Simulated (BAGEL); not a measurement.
# SiH2SF2 (SMILES F[SiH](F)S): HF/def2-SVPD (density fitting with qzvpp-jkfit)

Aim: the vertical electron affinity of SiH2SF2 at HF/def2-SVPD (density fitting with qzvpp-jkfit), from 2 runs. 

The calculation is run with BAGEL 1.2.2.

6 further runs of the same task are left out: 2 that didn't finish, 4 set aside as unsound or not needed.

## 1. The molecule

The species is SiH2SF2 (6 atoms), meant as a singlet with charge 0. SMILES: `F[SiH](F)S`. The coordinates come from a PBE0-D4/def2-TZVP relaxation. This is one conformer, not always the lowest.

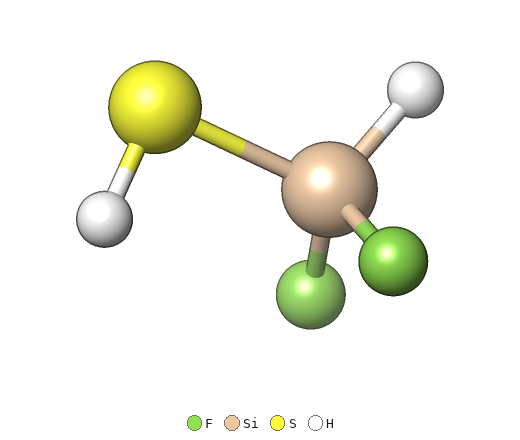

Viewed from a chosen angle; fluorine green, silicon light orange, sulfur yellow, hydrogen white.

## 2. A single-point energy at HF/def2-SVPD (density fitting with qzvpp-jkfit)

job.json

```json
{ "bagel": [

{
  "title": "molecule",
  "basis": "def2-svpd.json",
  "df_basis": "qzvpp-jkfit",
  "angstrom": "true",
  "geometry": [
    { "atom": "F", "xyz": [      -0.390100,      -1.503700,       0.703600 ] },
    { "atom": "Si", "xyz": [       0.413300,      -0.308900,       0.041100 ] },
    { "atom": "F", "xyz": [       0.491500,      -0.663200,      -1.501700 ] },
    { "atom": "S", "xyz": [      -0.555100,       1.532600,       0.355800 ] },
    { "atom": "H", "xyz": [       1.769100,      -0.249400,       0.605800 ] },
    { "atom": "H", "xyz": [      -1.686500,       1.128700,      -0.250700 ] }
  ]
},

{
  "title": "hf"
},

{
  "title": "print",
  "file": "orbitals.molden",
  "orbitals": "true"
}

]}
```

The basis set def2-SVPD is read from a file made from the Basis Set Exchange's data (not shown).

Started as:

```
$ BAGEL_NUM_THREADS=1 BAGEL job.json > job.out
```

Log:

```text
* using 1 threads per process

  ===============================================================
  ===============================================================

  *** Geometry ***

  { "atom" : "F", "xyz" : [     -0.737182,     -2.841581,      1.329611 ] },
  { "atom" : "Si", "xyz" : [      0.781024,     -0.583736,      0.077668 ] },
  { "atom" : "F", "xyz" : [      0.928800,     -1.253266,     -2.837802 ] },
  { "atom" : "S", "xyz" : [     -1.048987,      2.896194,      0.672365 ] },
  { "atom" : "H", "xyz" : [      3.343114,     -0.471298,      1.144796 ] },
  { "atom" : "H", "xyz" : [     -3.187023,      2.132934,     -0.473754 ] },

  Number of auxiliary basis functions:      446

  Since a DF basis is specified, we compute 2- and 3-index integrals:
    o Being stored without compression. Storage requirement is 0.046 GB

  Number of basis functions:      113
  Number of electrons      :       50

    * METHOD: MOLECULE                             0.15

  *** RHF ***

  === Nuclear Repulsion ===
   231.4215126219

      * DIIS with orbital gradients will be used.

  === RHF iteration (def2-svpd.json) ===
      0       -885.94534740          0.02151923           0.08
      1       -886.15578513          0.01600902           0.07
      2       -886.30144280          0.00138719           0.07
      3       -886.30339926          0.00028136           0.07
      4       -886.30349736          0.00010306           0.07
      5       -886.30351104          0.00002017           0.07
      6       -886.30351157          0.00000415           0.07
      7       -886.30351158          0.00000121           0.07
      8       -886.30351159          0.00000048           0.07
      9       -886.30351159          0.00000016           0.07
     10       -886.30351159          0.00000005           0.07
     11       -886.30351159          0.00000002           0.07
     12       -886.30351159          0.00000001           0.07
    * SCF iteration converged.

    * Permanent dipole moment:
           (   -0.040014,    -0.313736,    -0.135476) a.u.

    * METHOD: HF                                   1.08

    * METHOD: PRINT                                0.01

  ===============================================================
```

Run time: 1.4 s. Hardware: 1 thread of Intel Xeon 6975P-C (Granite Rapids), shared host; peak memory 0.14 GiB.

## 3. The doublet anion, same level

input.json

```json
{ "bagel" : [

{
  "title" : "molecule",
  "basis" : "def2-svpd.json",
  "df_basis" : "qzvpp-jkfit",
  "angstrom" : true,
  "geometry" : [
    { "atom" : "F", "xyz" : [   -0.390100,   -1.503700,    0.703600 ] },
    { "atom" : "Si", "xyz" : [    0.413300,   -0.308900,    0.041100 ] },
    { "atom" : "F", "xyz" : [    0.491500,   -0.663200,   -1.501700 ] },
    { "atom" : "S", "xyz" : [   -0.555100,    1.532600,    0.355800 ] },
    { "atom" : "H", "xyz" : [    1.769100,   -0.249400,    0.605800 ] },
    { "atom" : "H", "xyz" : [   -1.686500,    1.128700,   -0.250700 ] }
  ]
},
{ "title" : "uhf", "charge" : -1, "nopen" : 1 },
{ "title" : "print", "file" : "orbitals.molden", "orbitals" : true }

]}
```

The basis set def2-SVPD is read from a file made from the Basis Set Exchange's data (not shown).

Started as:

```
$ BAGEL_NUM_THREADS=1 BAGEL input.json > input.out
```

Log:

```text
* using 1 threads per process

  ===============================================================
  ===============================================================

  *** Geometry ***

  { "atom" : "F", "xyz" : [     -0.737182,     -2.841581,      1.329611 ] },
  { "atom" : "Si", "xyz" : [      0.781024,     -0.583736,      0.077668 ] },
  { "atom" : "F", "xyz" : [      0.928800,     -1.253266,     -2.837802 ] },
  { "atom" : "S", "xyz" : [     -1.048987,      2.896194,      0.672365 ] },
  { "atom" : "H", "xyz" : [      3.343114,     -0.471298,      1.144796 ] },
  { "atom" : "H", "xyz" : [     -3.187023,      2.132934,     -0.473754 ] },

  Number of auxiliary basis functions:      446

  Since a DF basis is specified, we compute 2- and 3-index integrals:
    o Being stored without compression. Storage requirement is 0.046 GB

  Number of basis functions:      113
  Number of electrons      :       50

    * METHOD: MOLECULE                             0.16

  *** Open-shell HF ***

  === Nuclear Repulsion ===
   231.4215126219

      * DIIS with orbital gradients will be used.

  === UHF iteration (def2-svpd.json) ===
      0       -885.76678843          0.04314530           0.15
      1       -886.00095104          0.03645657           0.14
      2       -886.12391485          0.02139305           0.15
      3       -886.21137391          0.00205578           0.14
      4       -886.21904514          0.00115385           0.15
      5       -886.22346193          0.00080860           0.15
      6       -886.22863064          0.00050558           0.15
      7       -886.23102759          0.00041396           0.15
      8       -886.23277053          0.00050842           0.15
      9       -886.23289893          0.00022736           0.15
     10       -886.23333083          0.00011269           0.15
     11       -886.23351861          0.00008769           0.15
     12       -886.23358296          0.00006011           0.15
     13       -886.23360853          0.00004069           0.15
     14       -886.23363438          0.00002602           0.15
     15       -886.23363736          0.00001063           0.14
     16       -886.23363817          0.00000732           0.14
     17       -886.23363871          0.00000464           0.15
     18       -886.23363892          0.00000316           0.15
     19       -886.23363905          0.00000161           0.15
     20       -886.23363908          0.00000089           0.15
     21       -886.23363909          0.00000041           0.15
     22       -886.23363909          0.00000015           0.15
     23       -886.23363909          0.00000009           0.15
     24       -886.23363909          0.00000004           0.15
     25       -886.23363909          0.00000003           0.16
     26       -886.23363909          0.00000001           0.15
     27       -886.23363909          0.00000001           0.16
    * SCF iteration converged.

    * S^2 (UHF) is 0.7514

    * Permanent dipole moment:
           (   -3.129133,     2.785444,    -0.189640) a.u.

    * METHOD: UHF                                  4.31

    * METHOD: PRINT                                0.01

  ===============================================================
```

It took 4.8 s on 1 thread of Intel Xeon 6975P-C (Granite Rapids), shared host; peak memory 0.14 GiB.

## 4. Summary of results

At HF/def2-SVPD (density fitting with qzvpp-jkfit):

| quantity | value |
| --- | --- |
| singlet SiH2SF2: total energy | -886.30351 Eh |
| singlet SiH2SF2: dipole moment | 0.87 D |
| singlet SiH2SF2: HOMO energy | -11.25 eV |
| singlet SiH2SF2: LUMO energy | 2.06 eV |
| singlet SiH2SF2: HOMO–LUMO gap | 13.30 eV |
| doublet anion: total energy | -886.23364 Eh |
| doublet anion: ⟨S²⟩ | 0.751 |
| vertical electron affinity (to the doublet anion) | -1.901 eV |

What this shows: The anion lies 1.90 eV (44 kcal/mol) above the neutral: the electron isn't bound at this level, and such a value depends on the basis. Hartree–Fock misses the correlation that binds many anions.
